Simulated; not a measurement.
# A low-energy model for TiO2 (1T sheet): bands, U and J, part 2 of 3

Wanted: the parameters of a Hubbard-Kanamori model for TiO2 (1T sheet).

Non-magnetic PBEsol, then constrained RPA, plane waves, PAW.

So far. Step 2 (PBEsol bands and orbital weights): The gap is indirect, with the least direct gap 0.15 eV higher. Step 3 (Constrained RPA: Ti t2g, bands c1 to c3, 6×6×1 mesh …): On the Ti t2g shell, screening brings the on-site interaction from 15.7 eV down to U = 4.45 eV.

### 4. Constrained RPA: Ti d, bands c1 to c5, 6×6×1 mesh, medium accuracy

Level of this step: constrained RPA on PBEsol, plane waves, PAW.

The input, input.yaml:

```yaml
crystal:
  lattice:
    - [0.0, 2.09137625, 2.09137625]
    - [2.09137625, -2.09137625, 0.0]
    - [16.48760825, 16.48760825, -16.48760825]
  atoms:
    - { symbol: Ti, position: [0.0, 0.0, 0.3217853089] }
    - { symbol: O, position: [0.3333333333, 0.6666666667, 0.3554250051] }
    - { symbol: O, position: [0.6666666667, 0.3333333333, 0.2881456128] }
  periodic: [true, true, false]
kpoints:
  mp_grid: { grid: [9, 9, 1] }
hamiltonian:
  xc: pbesol
scf:
  occupations: { method: gaussian, width: 0.08 }
  n_extra_bands: 19
  max_iter: 150
  lower_state_search: "off"
output:
  crpa:
    kmesh: [6, 6, 1]
    target_bands: [c1, c5]
    projections: [{ species: Ti, l: d, shell: 3 }]
  local_orbitals:
    kmesh: [12, 12, 1]
    orbitals: [{ species: Ti, l: d, shell: 3 }]
    window: { bands: [c1, c5] }
    seedname: lo
```

Started as:

```sh
$ dft run input.yaml --threads 8 --pin off --max-ram 14745MiB --backend cpu --events-out ev --progress --plain --runs-dir out
```

Numbers of over 12 decimals in the logs are rounded to 6 here.

Log:

```text
[...]
Crystal: 3 atoms, lattice volume = 216.343 Å³
Basis set: ecut = 420 eV, 4151 PW (Γ)
Bands: 31, of which v1, the nominal top of the filled ones, is band 12 counted from 1 (11 counted from 0)
Symmetry: 12 space group operations
[...]
k-points: 12 of 81
[...]
SCF iter   1: F=—  HF=-3599.433055 eV  |F-HF|=—  |Δ(HF+E_count)|=         —  Δρ=7.28e-3  dr2=9.94e-2  ethr=1.77e-3  ⟨swp⟩=9.8  Hψ=2548  notcnv=0  defer=82
[...]
SCF iter   8: F=-3599.413444 eV  HF=-3599.413444 eV  |F-HF|=9.60e-10  |Δ(HF+E_count)|=   1.18e-7  Δρ=1.48e-6  dr2=2.92e-9  ethr=4.17e-10  ⟨swp⟩=20.8  Hψ=3612  notcnv=0
SCF 1 converged in 8 iterations: F = -3599.413444 eV  dr2 = 2.92e-9
[...]
cRPA screening: q 1/36
cRPA screening: q 2/36
cRPA screening: q 8/36 (q-point 3)
cRPA screening: q 14/36 (q-point 4)
cRPA screening: q 17/36 (q-point 8)
cRPA screening: q 23/36 (q-point 9)
cRPA screening: q 35/36 (q-point 15)
SCF converged after 8 iterations
Free energy (F): -3599.413444 eV
[...]
Internal energy: -3599.413444 eV  (E = F + TS)
E sigma→0 (E₀):  -3599.413444 eV
Fermi energy:    -6.980776 eV
[...]
--- Band table (eV; the first three rows and the last of 12) ---
  k-point 0: bands = [... 8 lower, -12.0775, -9.0475, -8.5116, -8.5116, -5.5690, -5.5690, -3.7659, -1.1845 (-1.1845°), ... 15 higher]
  k-point 1: bands = [... 8 lower, -11.9453, -9.1593, -8.7835, -8.7589, -5.4062, -5.2732, -3.8154, -1.6096 (-1.6096°), ... 15 higher]
  k-point 2: bands = [... 8 lower, -11.5183, -10.2719, -9.2636, -8.4145, -5.2051, -4.7632, -3.9861, -2.1302, ... 15 higher]
  k-point 11: bands = [... 8 lower, -11.1872, -9.8375, -9.8375, -9.4377, -5.3324, -4.2192, -4.2192, -1.7609, ... 15 higher]
  ° read free of the cell's end (the report's vacuum.weakly_bound_levels)
[...]
χ-basis size per q: N_G = 763..798
[...]
Site 0, 3D, 5 of 5 d orbitals (Wannier functions 1, 2, 3, 4, 5; wannier90's mr 1, 2, 3, 4, 5):
      screened: U = 4.4981 eV, U' = 3.6845 eV, J = 0.3874 eV
      screened d-shell averages: U_bar = F0 = 3.8473 eV, J_bar = 0.5501 eV
      screened, to within: U = 7.6e-3 eV, U' = 7.5e-3 eV, J = 5.4e-4 eV
      screened d-shell averages, to within: U_bar = 6.6e-3 eV, J_bar = 7.8e-4 eV
      bare: V = 15.8894 eV, V' = 14.7672 eV, J = 0.5182 eV
      bare d-shell averages: V_bar = F0 = 14.9917 eV, J_bar = 0.7427 eV
[...]
```

Wall time 38 s (8 threads of Arm Neoverse V2, shared host); peak memory 2.1 GiB.

This step gave:

* U: 4.498 eV
* U prime (inter-orbital): 3.685 eV
* J: 0.3874 eV
* bare V: 15.89 eV
* bare J: 0.5182 eV
* stated bound on U: 0.007523 eV
* U over bare V: 0.2831
* electrons in the window: 0
* head of the constrained inverse dielectric matrix: 0.6698
* least eigenvalue of the projection's overlap: 0.5915
* target functions: 5
* bands in the sums: 34
* r.m.s. miss of the model bands: 3.63e-4 eV
* width of the target bands: 4.385 eV
* weight of the projected orbitals in the window: 0.7554

On the Ti d shell, screening brings the on-site interaction from 15.9 eV down to U = 4.50 eV.

Kanamori averages over each shell's functions. Crpa shells, by row:

```csv
site,element,shell,orbitals,U (eV),U' (eV),J (eV),bare V (eV),bare V' (eV),bare J (eV),bound on U (eV)
1,Ti,3D,5,4.498,3.685,0.3874,15.89,14.77,0.5182,0.007523
```

Density-density elements U_iijj, eV. U matrix, by row:

```csv
orbital,Ti1 dz2,Ti1 dxz,Ti1 dyz,Ti1 dx2-y2,Ti1 dxy
Ti1 dz2,4.425,3.819,3.819,3.506,3.525
Ti1 dxz,3.819,4.547,3.671,3.623,3.671
Ti1 dyz,3.819,3.671,4.547,3.623,3.671
Ti1 dx2-y2,3.506,3.623,3.623,4.425,3.917
Ti1 dxy,3.525,3.671,3.671,3.917,4.547
```

Exchange elements U_ijji, eV. J matrix, by row:

```csv
orbital,Ti1 dz2,Ti1 dxz,Ti1 dyz,Ti1 dx2-y2,Ti1 dxy
Ti1 dz2,-,0.312,0.312,0.459,0.442
Ti1 dxz,0.312,-,0.427,0.399,0.427
Ti1 dyz,0.312,0.427,-,0.399,0.427
Ti1 dx2-y2,0.459,0.399,0.399,-,0.268
Ti1 dxy,0.442,0.427,0.427,0.268,-
```

Projected local orbitals of the target window. Electronic bands along the path, in eV, zero at the Fermi level; # counts the bands kept:

```csv
point,#1,#2,#3,#4
Γ,1.41,1.41,3.21,5.80
M,1.66,2.52,2.61,5.29
K,1.65,2.76,2.76,5.22
Γ,1.41,1.41,3.21,5.80
```

The same for Kohn-Sham, solved directly:

```csv
point,#1,#2,#3,#4
Γ,1.41,1.41,3.21,5.80
M,1.66,2.52,2.61,5.29
K,1.65,2.76,2.76,5.22
Γ,1.41,1.41,3.21,5.80
```

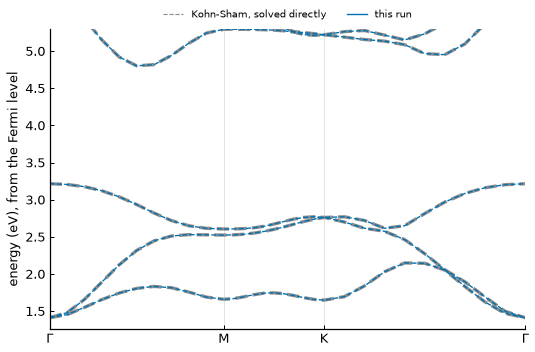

Electronic bands along the path; dashed: Kohn-Sham, solved directly.

Onsite levels, by row:

```csv
orbital,level less Fermi level (eV)
Ti1 dz2,5.165
Ti1 dxz,2.415
Ti1 dyz,2.415
Ti1 dx2-y2,5.165
Ti1 dxy,2.415
```

Largest distinct elements between sites. Hoppings, by row:

```csv
from,to,cell,distance (Å),t (eV)
Ti1 dz2,Ti1 dxy,0 1 0,2.958,0.3009
Ti1 dxz,Ti1 dx2-y2,1 1 0,2.958,0.2606
Ti1 dz2,Ti1 dxz,-1 -1 0,2.958,0.1505
Ti1 dyz,Ti1 dxy,-1 -1 0,2.958,-0.1263
Ti1 dxz,Ti1 dxz,1 1 0,2.958,-0.0989
Ti1 dx2-y2,Ti1 dx2-y2,0 -2 0,5.915,0.0985
Ti1 dz2,Ti1 dz2,0 1 0,2.958,-0.0965
Ti1 dz2,Ti1 dx2-y2,-1 0 0,2.958,0.0707
Ti1 dxy,Ti1 dxz,0 1 0,2.958,-0.0701
Ti1 dx2-y2,Ti1 dx2-y2,0 1 0,2.958,0.0667
Ti1 dz2,Ti1 dz2,2 0 0,5.915,0.0637
Ti1 dz2,Ti1 dx2-y2,2 0 0,5.915,0.0602
```

### 5. Constrained RPA: Ti t2g + anion p, bands v6 to c3, 6×6×1 mesh, medium accuracy

input.yaml, the sections that differ from step 4:

```yaml
output:
  crpa:
    kmesh: [6, 6, 1]
    target_bands: [v6, c3]
    projections:
      - { species: Ti, l: d, shell: 3, orbitals: [dxz, dyz, dxy] }
      - { species: O, l: p, shell: 2 }
  local_orbitals:
    kmesh: [12, 12, 1]
    orbitals:
      - { species: Ti, l: d, shell: 3, orbitals: [dxz, dyz, dxy] }
      - { species: O, l: p, shell: 2 }
    window: { bands: [v6, c3] }
    seedname: lo
# crystal, kpoints, hamiltonian, scf: as in step 4
```

Log:

```text
[...]
Crystal: 3 atoms, lattice volume = 216.343 Å³
Basis set: ecut = 420 eV, 4151 PW (Γ)
Bands: 31, of which v1, the nominal top of the filled ones, is band 12 counted from 1 (11 counted from 0)
Symmetry: 12 space group operations
[...]
k-points: 12 of 81
[...]
SCF iter   1: F=—  HF=-3599.433055 eV  |F-HF|=—  |Δ(HF+E_count)|=         —  Δρ=7.28e-3  dr2=9.94e-2  ethr=1.77e-3  ⟨swp⟩=9.8  Hψ=2548  notcnv=0  defer=82
[...]
SCF iter   8: F=-3599.413444 eV  HF=-3599.413444 eV  |F-HF|=9.60e-10  |Δ(HF+E_count)|=   1.18e-7  Δρ=1.48e-6  dr2=2.92e-9  ethr=4.17e-10  ⟨swp⟩=20.8  Hψ=3612  notcnv=0
SCF 1 converged in 8 iterations: F = -3599.413444 eV  dr2 = 2.92e-9
[...]
cRPA screening: q 1/36
cRPA screening: q 2/36
cRPA screening: q 6/36 (q-point 3)
cRPA screening: q 10/36 (q-point 4)
cRPA screening: q 12/36 (q-point 8)
cRPA screening: q 14/36 (q-point 9)
cRPA screening: q 18/36 (q-point 10)
cRPA screening: q 22/36 (q-point 11)
cRPA screening: q 26/36 (q-point 12)
cRPA screening: q 28/36 (q-point 15)
cRPA screening: q 30/36 (q-point 16)
cRPA screening: q 34/36 (q-point 17)
cRPA screening: q 36/36 (q-point 22)
SCF converged after 8 iterations
Free energy (F): -3599.413444 eV
[...]
Internal energy: -3599.413444 eV  (E = F + TS)
E sigma→0 (E₀):  -3599.413444 eV
Fermi energy:    -6.980776 eV
[...]
--- Band table (eV; the first three rows and the last of 12) ---
  k-point 0: bands = [... 8 lower, -12.0775, -9.0475, -8.5116, -8.5116, -5.5690, -5.5690, -3.7659, -1.1845 (-1.1845°), ... 15 higher]
  k-point 1: bands = [... 8 lower, -11.9453, -9.1593, -8.7835, -8.7589, -5.4062, -5.2732, -3.8154, -1.6096 (-1.6096°), ... 15 higher]
  k-point 2: bands = [... 8 lower, -11.5183, -10.2719, -9.2636, -8.4145, -5.2051, -4.7632, -3.9861, -2.1302, ... 15 higher]
  k-point 11: bands = [... 8 lower, -11.1872, -9.8375, -9.8375, -9.4377, -5.3324, -4.2192, -4.2192, -1.7609, ... 15 higher]
  ° read free of the cell's end (the report's vacuum.weakly_bound_levels)
[...]
χ-basis size per q: N_G = 763..798
[...]
Each shell's averages of U are screened by what lies outside the whole window alone: parameters of one model of all the shells.
    Site 0, 3D, 3 of 5 d orbitals (Wannier functions 1, 2, 3; wannier90's mr 2, 3, 5):
      screened: U = 8.1058 eV, U' = 6.9918 eV, J = 0.5561 eV
      screened, to within: U = 1.9e-2 eV, U' = 1.9e-2 eV, J = 8.2e-4 eV
      bare: V = 18.1773 eV, V' = 16.7948 eV, J = 0.6908 eV
    Site 1, 2P, 3 of 3 p orbitals (Wannier functions 4, 5, 6; wannier90's mr 1, 2, 3):
      screened: U = 8.1744 eV, U' = 6.7380 eV, J = 0.6798 eV
      screened, to within: U = 3.1e-2 eV, U' = 3.1e-2 eV, J = 1.2e-3 eV
      bare: V = 18.5612 eV, V' = 16.6678 eV, J = 0.8934 eV
    Site 2, 2P, 3 of 3 p orbitals (Wannier functions 7, 8, 9; wannier90's mr 1, 2, 3):
      screened: U = 8.1744 eV, U' = 6.7380 eV, J = 0.6798 eV
      screened, to within: U = 3.1e-2 eV, U' = 3.1e-2 eV, J = 1.2e-3 eV
      bare: V = 18.5612 eV, V' = 16.6678 eV, J = 0.8934 eV
[...]
```

It took 81 s on 8 threads; peak memory 2.1 GiB.

Numbers from this step:

```
U                                                 : 8.106 eV
U prime (inter-orbital)                           : 6.992 eV
J                                                 : 0.5561 eV
bare V                                            : 18.18 eV
bare J                                            : 0.6908 eV
stated bound on U                                 : 0.01839 eV
U over bare V                                     : 0.4459
electrons in the window                           : 12
head of the constrained inverse dielectric matrix : 0.8146
least eigenvalue of the projection's overlap      : 0.5609
target functions                                  : 9
bands in the sums                                 : 30
r.m.s. miss of the model bands                    : 2.96e-5 eV
width of the target bands                         : 9.228 eV
weight of the projected orbitals in the window    : 0.9655
```

On the Ti t2g shell, screening brings the on-site interaction from 18.2 eV down to U = 8.11 eV.

Kanamori averages over each shell's functions. Crpa shells, by row:

```csv
site,element,shell,orbitals,U (eV),U' (eV),J (eV),bare V (eV),bare V' (eV),bare J (eV),bound on U (eV)
1,Ti,3D,3,8.106,6.992,0.5561,18.18,16.79,0.6908,0.01839
2,O,2P,3,8.174,6.738,0.6798,18.56,16.67,0.8934,0.03029
3,O,2P,3,8.174,6.738,0.6798,18.56,16.67,0.8934,0.03029
```

Projected local orbitals of the target window. Electronic bands along the path, in eV, zero at the Fermi level; v1 is the highest filled band, c1 the lowest empty one:

```csv
point,v4,v3,v2,v1,c1,c2,c3
Γ,-5.10,-2.07,-1.53,-1.53,1.41,1.41,3.21
M,-3.98,-3.14,-2.57,-2.05,1.66,2.52,2.61
K,-4.21,-2.86,-2.86,-2.46,1.65,2.76,2.76
Γ,-5.10,-2.07,-1.53,-1.53,1.41,1.41,3.21
```

The same for Kohn-Sham, solved directly:

```csv
point,v4,v3,v2,v1,c1,c2,c3
Γ,-5.10,-2.07,-1.53,-1.53,1.41,1.41,3.21
M,-3.98,-3.14,-2.57,-2.05,1.66,2.52,2.61
K,-4.21,-2.86,-2.86,-2.46,1.65,2.76,2.76
Γ,-5.10,-2.07,-1.53,-1.53,1.41,1.41,3.21
```

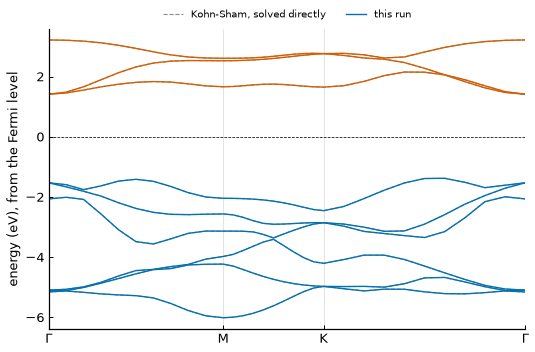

Electronic bands along the path; lines of filled and empty bands in two colours; dashed: Kohn-Sham, solved directly.

(Part 2 of 3 ends here.)

[Paths, hosts, dates, memory and timing lines, banners, echoed tables and standing remarks are left out of the program output.]

[Logs are printed without paths, hosts, clocks, repeated set-up lines and the standing remarks that a program may print on its own settings, such as how far it seeks lower states.]

[Runs of the session that timed out or met a known fault of the program may be left out.]

[Hosts, paths, dates, database ids (printed as entryN), source tags and the programs' standing remarks are cut or masked in the printed files.]
